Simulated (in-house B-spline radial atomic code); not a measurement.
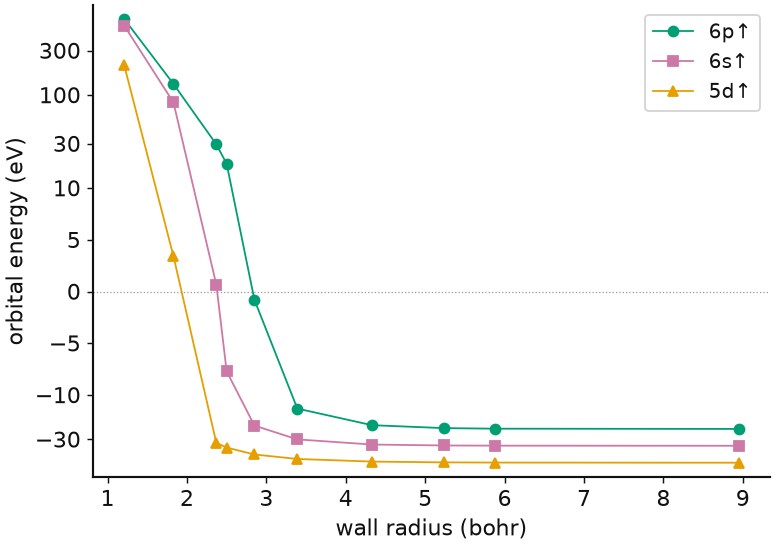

The Bi²⁺ ion; electrons: [Xe] 4f14 5d10 6s2 6p1 (high spin). It is put inside a hard spherical wall of varying radius. Theory: scalar-relativistic (spin-free one-electron X2C) Hartree-Fock, spin-polarised, average of configuration, Fermi nucleus, hard spherical wall, basis-set limit (computed with an in-house B-spline radial code). The plot shows the outer orbital energies (spin up), on a scale that is linear within ±10 eV and logarithmic beyond.

Describe the level shifts under confinement.

Answer. The levels rise as the wall closes in: 6p↑ goes from −23.2 eV at 8.95 bohr to 655.1 eV at 1.21 bohr and passes zero between 2.85 and 2.5 bohr. No two of the levels drawn cross. The fastest to rise is 6p↑ (by 678.3 eV), the slowest 5d↑ (by 261.8 eV): the wall presses hardest on the most extended orbitals.

Timing: 10 timed runs behind this took 0.39 to 0.74 s of wall time each (median 0.5 s), on one thread (processor not recorded).
